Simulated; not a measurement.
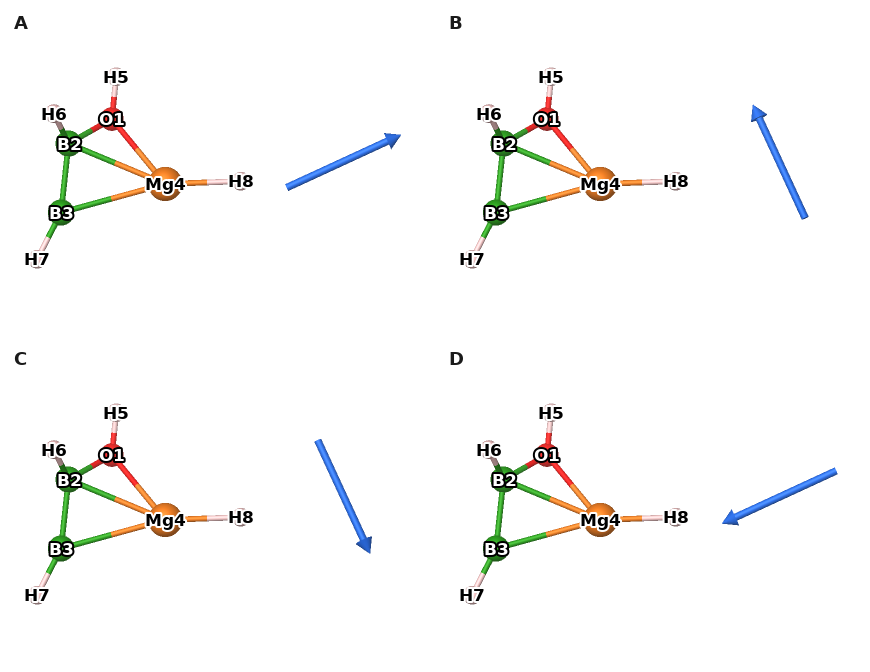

The same molecule four times, each with an arrow. The geometry was computed by an optimisation with PBE0-D4/def2-TZVP. No frequency run is at hand to confirm it as a minimum. Properties computed with RKS PBE0-D4/def2-TZVP.

Question: Which arrow points along the dipole moment, from the negative to the positive end?

Answer: B. The dipole moment is 1.48 D; it points from the side of H8 to the side of H5 (the outermost atoms at the two ends).

Run time: the PBE0-D4/def2-TZVP relaxation behind this (8 atoms in its input) took 34 s (wall time) on 2 threads of Intel Xeon 6975P-C. The host was shared, and the program was a development build.
